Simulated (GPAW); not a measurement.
Consider rock-salt (TiC)1-x(ZrC)x, x = 0.75.

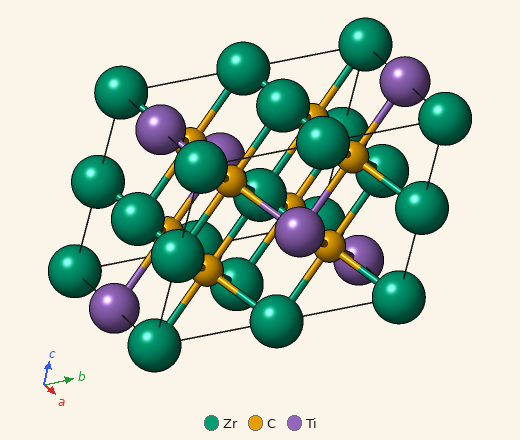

The structure (zirconium teal, carbon orange, titanium purple). Bonds to atoms that aren't drawn are left out. Some periodic images of atoms are drawn too.

```cif
data_structure
_symmetry_space_group_name_H-M 'P 1'
_symmetry_Int_Tables_number 1
_cell_length_a 6.5153
_cell_length_b 6.5153
_cell_length_c 6.5153
_cell_angle_alpha 60.000
_cell_angle_beta 60.000
_cell_angle_gamma 60.000
_cell_volume 195.56
loop_
_atom_site_label
_atom_site_type_symbol
_atom_site_fract_x
_atom_site_fract_y
_atom_site_fract_z
_atom_site_occupancy
Zr1 Zr 0.00008 0.99980 0.00015 1
C2 C 0.74991 0.24970 0.25032 1
Zr3 Zr 0.99986 0.99981 0.50052 1
C4 C 0.75052 0.25041 0.74972 1
Zr5 Zr 0.00012 0.49965 0.00035 1
C6 C 0.74888 0.75076 0.24949 1
Ti7 Ti 0.99996 0.49933 0.50074 1
C8 C 0.74975 0.74997 0.75006 1
Ti9 Ti 0.50014 0.99850 0.00062 1
C10 C 0.24924 0.25062 0.25086 1
Zr11 Zr 0.50007 0.99986 0.50006 1
C12 C 0.24980 0.24983 0.75015 1
Zr13 Zr 0.49979 0.49959 0.00048 1
C14 C 0.25052 0.75013 0.24958 1
Zr15 Zr 0.49996 0.49981 0.50041 1
C16 C 0.24990 0.74967 0.75044 1
```

Absorber: atom 4, with 1 Ti at 2.30 Å, 4 Zr at 2.30 Å and 1 Ti at 2.31 Å (octahedral). Method: GPAW, PBE, excited-electron core hole (neutral cell), 16-atom cell with 6.5 Å between holes, 6×6×6 k points, dipole transitions, Gaussian full width 0.9 eV up to 4 eV, rising linearly to 3.5 eV at 25 eV.

Question: What does the C K edge look like?

Main maxima up to 24 eV above the zero (height): 1.6 eV (1.21), 3.6 eV (2.14), 9.3 eV (1.71) and 13.2 eV (1.24). A K edge sees empty p states; the first features are C p mixed into the empty d states of the Ti and Zr neighbours, and the broad ones above probably into the cations' higher empty bands. The total-energy difference is 287.98 eV. One term is added: -6.71 eV, since the hole is spin-paired here and a spin-polarised one costs that much less in the free atom (computed apart). The photon energy is then 281.27 eV. The functional leaves an error of a few eV in such absolute values.

The C K spectrum (energy from the lowest empty level; intensity scaled to a mean of 1 over the first 20 eV):

| E (eV) | isotropic | ε ∥ x | ε ∥ z |
| --- | --- | --- | --- |
| -2.0 | 0.00 | 0.00 | 0.00 |
| -0.5 | 0.09 | 0.10 | 0.07 |
| 1.0 | 1.03 | 1.25 | 0.60 |
| 2.5 | 1.03 | 1.01 | 1.09 |
| 4.0 | 1.80 | 0.91 | 3.60 |
| 5.5 | 0.89 | 0.76 | 1.15 |
| 7.0 | 0.63 | 0.89 | 0.11 |
| 8.5 | 1.44 | 1.75 | 0.81 |
| 10.0 | 1.57 | 1.77 | 1.17 |
| 11.5 | 1.21 | 1.09 | 1.47 |
| 13.0 | 1.24 | 1.16 | 1.41 |
| 14.5 | 0.96 | 1.02 | 0.85 |
| 16.0 | 0.44 | 0.41 | 0.51 |
| 17.5 | 0.37 | 0.35 | 0.43 |
| 19.0 | 0.31 | 0.30 | 0.34 |
| 20.5 | 0.30 | 0.29 | 0.32 |
| 22.0 | 0.36 | 0.35 | 0.38 |
| 23.5 | 0.53 | 0.51 | 0.58 |
| 25.0 | 0.79 | 0.76 | 0.86 |
| 26.5 | 1.10 | 1.08 | 1.12 |
| 28.0 | 1.23 | 1.29 | 1.12 |
| 29.5 | 1.05 | 1.10 | 0.94 |

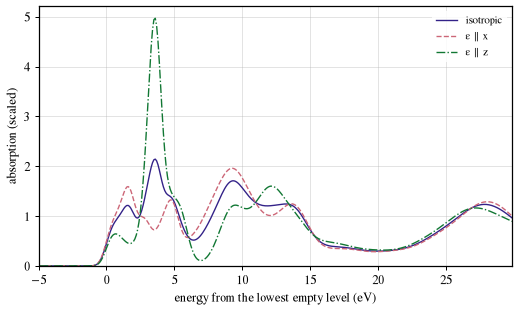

The C K edge.

Lifetime broadening is put in by hand, and intensities beyond about 20 eV depend on it and on the partial waves; weight that the partial waves miss at high energy is lost.

Wall times of the underlying runs (GPAW, PBE, Zr3TiC4, 16 atoms, k-mesh 4×4×4, cutoff 500 eV), all on 4 MPI ranks of AMD EPYC 9B45 (Zen 5), shared host:

| run | spectrum's k-mesh | empty bands | core hole | wall time |
| --- | --- | --- | --- | --- |
| SCF | – | – | – | 80 s |
| core-level spectrum | 6×6×6 | 142 | XCH | 6.6 min |

[Banner, clock and machine lines of the logs are left out without a mark of their own.]

[Logs are printed without paths, hosts, clocks, repeated set-up lines and the standing remarks that a program may print on its own settings, such as how far it seeks lower states.]

[Hosts, paths, dates, database ids (printed as entryN), source tags and the programs' standing remarks are cut or masked in the printed files.]

[Lists of maxima count a maximum above −3 eV only where it reaches 4 % of the highest in the window and stands out from its surroundings by 2 % of it (1.5 % where it reaches 55 %); shoulders and weaker maxima are passed over, and of the rest the first, up to two pre-edge ones and the few strongest are named.]
